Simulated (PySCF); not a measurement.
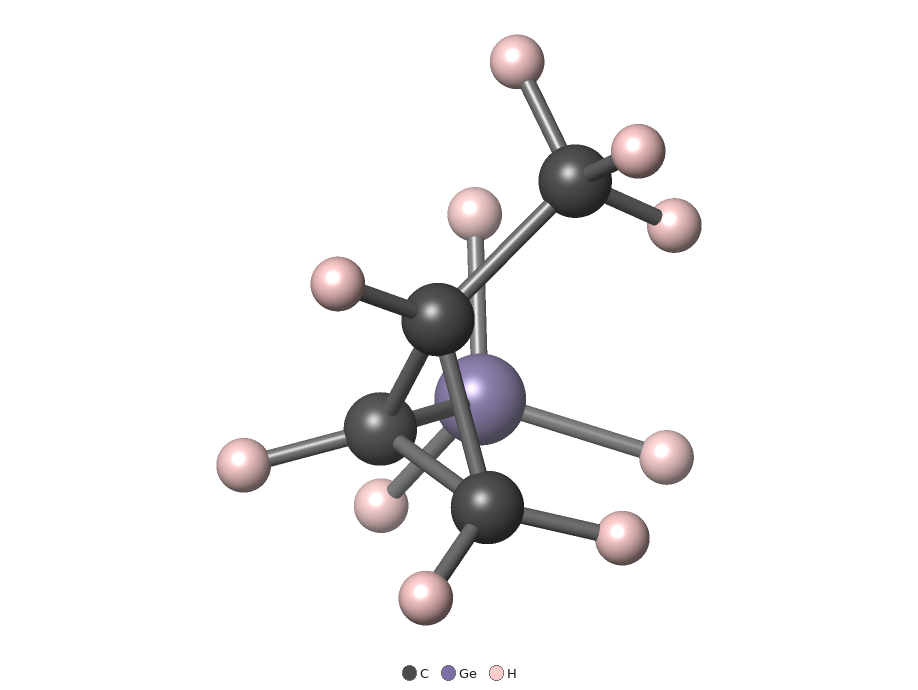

The computed structure is the end point of a GFN2-xTB optimisation. No frequency run is at hand to confirm it as a minimum. Method: B3LYP/pcJ-1 (pcSseg-1 on Ge), gas phase (PySCF 2.14.0).

Give the dipole moment at this level.

Answer. 0.93 D.

Give the LUMO energy (Kohn–Sham orbital) at this level.

Answer. 1.03 eV.

What is the HOMO energy (Kohn–Sham orbital)?

Answer. −7.67 eV.

The geometry is semi-empirical. Around Ge such bond lengths and angles can be off by a tenth of an ångström or more and by several degrees, and values that hang on the shape move with them.

Cost: the PySCF run behind this (15 atoms in its input) took 41 s on one thread of Arm Neoverse V2, with a peak memory of 1 GiB. The host was shared with other jobs, which can slow a run.
